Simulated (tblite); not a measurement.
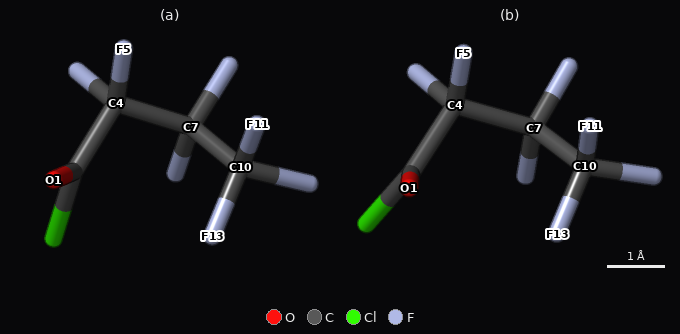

The structure of C$_{4}$OClF$_{7}$ before (left) and after (right) a relaxation, at one scale.

The picture is a stick view, seen at a tilt.

Computed with tblite, GFN2-xTB geometry optimisation, gas phase. 

Summarise the run.

Answer. The largest move after the best rigid fit is that of the Cl atom, 0.55 Å. By element the largest moves are Cl 0.55 Å, O 0.31 Å, F 0.21 Å, C 0.10 Å. Some distances before and after: C–F 1.397 → 1.324 Å, C–C 1.485 → 1.557 Å, C–F 1.393 → 1.342 Å, C–Cl 1.767 → 1.719 Å. Among the angles between lasting bonds that change: C–C–F 114.8° → 109.3°, Cl–C–C 116.3° → 111.7°, O–C–Cl 121.2° → 125.1°. The energy falls by 0.688 eV in 70 geometry steps.

Timing: the GFN2-xTB geometry optimisation behind this (13 atoms in its input) took 0.49 s (wall time) on one thread of Arm Neoverse V2, with a peak memory of 0.18 GiB. The host was shared with other jobs.
